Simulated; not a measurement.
## Run report: Ni, geometry relaxation (part 1 of 2)

- system: Ni (3 atoms in the cell)
- method: DFT, LDA, all-electron LAPW, scalar-relativistic, spin-polarised

It belongs to a series of runs on one base structure; here: omega relaxed under pressure, LAPW. Figures and captions count atoms from 1; the log counts them from 0 in places.

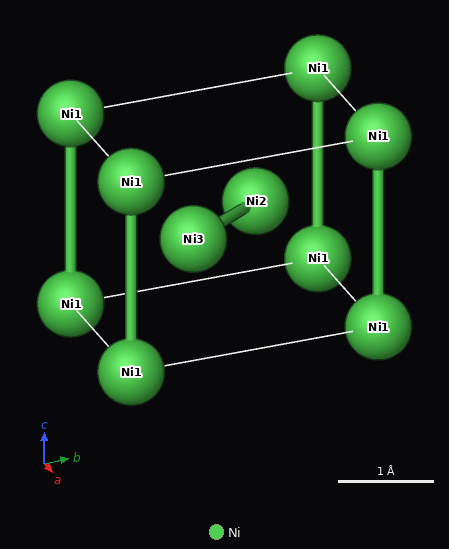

Fig. 1: The input geometry (ball-and-stick view of the cell of the calculation, seen slightly off an axis; atoms are numbered from 1 in the order of the input). An atom can appear more than once, as a periodic image.

### The input
```yaml
crystal:
  lattice:
    - [3.4321329161, 0.0, 0.0]
    - [-1.7160664581, 2.9723142945, 0.0]
    - [0.0, 0.0, 2.0493715112]
  atoms:
    - { symbol: Ni, position: [0.0, 0.0, 0.0], spin: 1.0 }
    - { symbol: Ni, position: [0.3333333333, 0.6666666667, 0.5], spin: 1.0 }
    - { symbol: Ni, position: [0.6666666667, 0.3333333333, 0.5], spin: 1.0 }
magnetization:
  spin_polarized: true
kpoints:
  mp_grid: { grid: [11, 11, 15] }
scf:
  occupations: { method: fermi_dirac, width: 0.1 }
hamiltonian:
  xc: lda
  pseudopotentials: { kind: all_electron, lapw: { basis_error: 0.0005 } }
output:
  forces: true
  stress: true
  eigenvalues: true
relax:
  f_tol: 0.005
  max_steps: 12
  cell: { p_target: 230.0, stress_tol: 0.115 }
```

Hardware: 2 threads of Arm Neoverse V2, 112 GiB of memory available, shared host.

Launch command:
```bash
dft run input.yaml --threads 2 --pin off --max-ram 7168MiB --backend cpu --events-out ev --progress --plain --runs-dir out
```

### Log
```
The last accepted step is kept in [file] (removed where the run ends without a failure and the disk answers)
LAPW: plane waves up to 12.547 Å⁻¹, error target 5.0e-4 eV per atom; small_component_spin mean_spin; Ni in spheres of 0.961 Å, 18 of its electrons in bands, Dirac shells [] (how accurate: hamiltonian.pseudopotentials.lapw.basis_error, Limitations)
Engine: dft, aarch64-unknown-linux-gnu
Pseudopotentials: kind: all_electron
Pseudopotential: Ni, LAPW, valence charge 18, lapw/all_electron/scalar/gaussian/Ni, Koelling and Harmon's equation, gaussian nucleus
Functional definition: SPW92
  exchange = slater_x
  correlation = pw_c
Crystal: 3 atoms, lattice volume = 20.906 Å³
Basis set: ecut = 599.8187632122675 eV, 681 PW (Γ), exchange–correlation at level 2
Bands: 35, of which v1, the nominal top of the filled ones, is band 27 counted from 1 (26 counted from 0)
Symmetry: 24 space group operations
Space group: P6/mmm (ITA 191), of the structure as read, at distance tolerance 2.8e-5 Å
Magnetic group: BNS 191.233 (UNI 1463), of the structure as read, at distance tolerance 2.8e-5 Å
k-points: 128 of 1815
Non-local potential: Ni, projectors of the file, none
Initial density: superposition of atomic densities (chi_scale 0.1, normalization cell)
Starting moments: Σ|m| = 3 μB on 3 of 3 sites
Initial wavefunctions: plane waves of lowest kinetic energy (no species holds an atomic orbital)
Functional: x = slater, c = lda
iter 1 solved again at ethr=3.97e-5 eV; its pass at ethr=1.00e-1 eV (dr2=2.14e-2 eV) is discarded
SCF iter   1: F=—  HF=-123944.302317 eV  |F-HF|=—  |Δ(HF+E_count)|=         —  Δρ=3.39e-2 (↑3.39e-2 ↓3.20e-2)  dr2=2.16e-2  dr2_m=1.98e-1  M=1.781 μB ∫|m|=1.872 μB  β_m=0.30  ethr=3.97e-5  ⟨swp⟩=3.0  Hψ=67613  notcnv=0
Mixer restart at iter 1: flushing history
preconditioner: auto → none  [metal: Δε(μ)=0.001 eV  Ē_g=15.332 eV  σ=0.100 eV  W_gap=0.00  n_scr=8 (ndim 8)  ℏωp=44.5 eV  f_vac=0.000  D(μ)=3.44/eV (n_scr^D=56)  sad-step TF]
SCF iter   2: F=—  HF=-123944.688033 eV  |F-HF|=—  |Δ(HF+E_count)|=         —  Δρ=4.60e-2 (↑4.60e-2 ↓4.58e-2)  dr2=1.22e-2  dr2_m=4.00e-1  M=1.065 μB ∫|m|=1.103 μB  β_m=0.30  ethr=3.97e-5  ⟨swp⟩=2.3  Hψ=24930  notcnv=0
Mixer restart at iter 2: flushing history
SCF iter   3: F=—  HF=-123944.667423 eV  |F-HF|=—  |Δ(HF+E_count)|=   2.06e-2  Δρ=3.40e-2 (↑3.40e-2 ↓3.38e-2)  dr2=4.84e-3  dr2_m=2.19e-1  M=1.007 μB ∫|m|=1.049 μB  β_m=0.65  ethr=2.27e-5  ⟨swp⟩=2.0  Hψ=24851  notcnv=0
SCF iter   4: F=—  HF=-123944.662397 eV  |F-HF|=—  |Δ(HF+E_count)|=   5.03e-3  Δρ=1.11e-2 (↑9.05e-3 ↓1.11e-2)  dr2=6.56e-2  dr2_m=1.00e-2  M=0.617 μB ∫|m|=0.662 μB  β_m=0.44  ethr=8.97e-6  ⟨swp⟩=3.0  Hψ=29906  notcnv=0
SCF iter   5: F=—  HF=-123944.651707 eV  |F-HF|=—  |Δ(HF+E_count)|=   1.07e-2  Δρ=3.77e-3 (↑3.77e-3 ↓3.45e-3)  dr2=5.16e-4  dr2_m=2.38e-3  M=0.625 μB ∫|m|=0.671 μB  β_m=0.72  ethr=8.97e-6  ⟨swp⟩=3.0  Hψ=27354  notcnv=0
SCF iter   6: F=—  HF=-123944.651934 eV  |F-HF|=—  |Δ(HF+E_count)|=         —  Δρ=2.04e-3 (↑1.71e-3 ↓2.04e-3)  dr2=8.45e-5  dr2_m=6.52e-4  M=0.507 μB ∫|m|=0.542 μB  β_m=0.86  ethr=9.56e-7  ⟨swp⟩=2.4  Hψ=25062  notcnv=0
the basis was enlarged: its passes take 1.5 MiB over the memory plan, 2 of 2 planned eigensolver slots
SCF iter   7: F=—  HF=-123944.652717 eV  |F-HF|=—  |Δ(HF+E_count)|=   7.83e-4  Δρ=1.09e-3 (↑1.09e-3 ↓7.23e-4)  dr2=6.93e-5  dr2_m=1.37e-4  M=0.359 μB ∫|m|=0.380 μB  β_m=0.80  ethr=1.57e-7  ⟨swp⟩=3.0  Hψ=27602  notcnv=0
SCF iter   8: F=—  HF=-123944.652627 eV  |F-HF|=—  |Δ(HF+E_count)|=   9.06e-5  Δρ=9.16e-4 (↑4.28e-4 ↓9.16e-4)  dr2=6.62e-5  dr2_m=7.51e-5  M=0.307 μB ∫|m|=0.323 μB  β_m=0.72  ethr=1.28e-7  ⟨swp⟩=3.0  Hψ=28488  notcnv=0
SCF iter   9: F=—  HF=-123944.652541 eV  |F-HF|=—  |Δ(HF+E_count)|=   8.56e-5  Δρ=4.53e-4 (↑4.49e-4 ↓4.53e-4)  dr2=9.23e-6  dr2_m=3.76e-5  M=0.257 μB ∫|m|=0.271 μB  β_m=0.86  ethr=1.23e-7  ⟨swp⟩=2.5  Hψ=26556  notcnv=0
SCF iter  10: F=—  HF=-123944.652549 eV  |F-HF|=—  |Δ(HF+E_count)|=   7.93e-6  Δρ=1.64e-4 (↑1.62e-4 ↓1.64e-4)  dr2=1.10e-6  dr2_m=4.75e-6  M=0.188 μB ∫|m|=0.197 μB  β_m=0.86  ethr=1.71e-8  ⟨swp⟩=3.0  Hψ=28878  notcnv=0
iter 11 solved again at ethr=1.28e-10 eV; its pass at ethr=2.04e-9 eV (dr2=6.93e-8 eV) is discarded
SCF iter  11: F=—  HF=-123944.652549 eV  |F-HF|=—  |Δ(HF+E_count)|=   6.34e-8  Δρ=7.65e-5 (↑7.65e-5 ↓6.65e-5)  dr2=6.94e-8  dr2_m=9.63e-7  M=0.162 μB ∫|m|=0.170 μB  β_m=0.90  ethr=1.28e-10  ⟨swp⟩=2.0  Hψ=46751  notcnv=0
SCF iter  12: F=—  HF=-123944.652550 eV  |F-HF|=—  |Δ(HF+E_count)|=   9.28e-7  Δρ=3.43e-5 (↑3.43e-5 ↓3.29e-5)  dr2=9.48e-9  dr2_m=2.15e-7  M=0.144 μB ∫|m|=0.151 μB  β_m=0.93  ethr=1.28e-10  ⟨swp⟩=3.0  Hψ=30150  notcnv=0
SCF iter  13: F=—  HF=-123944.652550 eV  |F-HF|=—  |Δ(HF+E_count)|=   2.83e-7  Δρ=2.40e-5 (↑2.40e-5 ↓2.38e-5)  dr2=2.06e-9  dr2_m=1.09e-7  M=0.135 μB ∫|m|=0.142 μB  β_m=0.97  ethr=1.76e-11  ⟨swp⟩=3.1  Hψ=31165  notcnv=0
SCF iter  14: F=—  HF=-123944.652551 eV  |F-HF|=—  |Δ(HF+E_count)|=   2.80e-7  Δρ=1.06e-5 (↑1.06e-5 ↓1.06e-5)  dr2=4.56e-11  dr2_m=2.15e-8  M=0.120 μB ∫|m|=0.126 μB  β_m=0.98  ethr=3.81e-12  ⟨swp⟩=4.0  Hψ=35567  notcnv=0
SCF iter  15: F=—  HF=-123944.652551 eV  |F-HF|=—  |Δ(HF+E_count)|=   7.99e-8  Δρ=4.04e-6 (↑4.04e-6 ↓3.87e-6)  dr2=1.61e-9  dr2_m=2.79e-9  M=0.111 μB ∫|m|=0.116 μB  β_m=0.81  ethr=2.38e-12 (applied; sched 1.00e-12)  ⟨swp⟩=4.0  Hψ=35330  notcnv=0
SCF iter  16: F=—  HF=-123944.652551 eV  |F-HF|=—  |Δ(HF+E_count)|=   1.42e-8  Δρ=1.53e-6 (↑1.30e-6 ↓1.53e-6)  dr2=7.54e-10  dr2_m=2.84e-10  M=0.106 μB ∫|m|=0.111 μB  β_m=0.63  ethr=2.16e-12 (applied; sched 1.00e-12)  ⟨swp⟩=3.5  Hψ=32343  notcnv=0
SCF iter  17: F=—  HF=-123944.652551 eV  |F-HF|=—  |Δ(HF+E_count)|=   1.12e-9  Δρ=7.68e-7 (↑7.68e-7 ↓6.47e-7)  dr2=2.74e-11  dr2_m=9.21e-11  M=0.105 μB ∫|m|=0.111 μB  β_m=0.52  ethr=1.89e-12 (applied; sched 1.00e-12)  ⟨swp⟩=3.0  Hψ=28891  notcnv=0
SCF iter  18: F=—  HF=-123944.652551 eV  |F-HF|=—  |Δ(HF+E_count)|=  6.40e-10  Δρ=2.92e-7 (↑2.25e-7 ↓2.92e-7)  dr2=2.07e-12  dr2_m=1.24e-11  M=0.104 μB ∫|m|=0.110 μB  β_m=0.45  ethr=1.89e-12 (applied; sched 1.00e-12)  ⟨swp⟩=3.0  Hψ=28866  notcnv=0
SCF iter  19: F=-123944.652551 eV  HF=-123944.652551 eV  |F-HF|=5.82e-11  |Δ(HF+E_count)|=  5.82e-11  Δρ=5.07e-8 (↑3.30e-8 ↓5.07e-8)  dr2=8.29e-13  dr2_m=1.97e-13  M=0.104 μB ∫|m|=0.109 μB  ethr=1.67e-12 (applied; sched 1.00e-12)  ⟨swp⟩=2.7  Hψ=25208  notcnv=0
SCF 1 converged in 19 iterations: F = -123944.652551 eV  dr2 = 8.29e-13
relax step   1: F+E_penalty+E_count = -123944.65255071 eV  Δ(F+E_penalty+E_count) = +0.000e0 eV  max|allowed force component| = 8.327e-17 eV/Å  Δτ_max = 0.0000 Å  P = +230.585 GPa  Ω = 20.906 Å³  (19 SCF iters, accepted)
Crystal: 3 atoms, lattice volume = 20.916 Å³
Basis set: ecut = 599.6345993370015 eV, 681 PW (Γ), exchange–correlation at level 2
Initial density: handed on by an earlier stage of this run
Starting moments: Σ|m| = 3 μB on 3 of 3 sites; this step starts from the density that it was given
Initial wavefunctions: those handed on with the density
iter 1 solved again at ethr=3.59e-10 eV; its pass at ethr=1.00e-1 eV (dr2=1.94e-7 eV) is discarded
```

Cost: the run behind this (3 atoms in its input) took 5.2 min (wall time) on 2 threads of Arm Neoverse V2. The machine was shared with other jobs. The program was a development build.
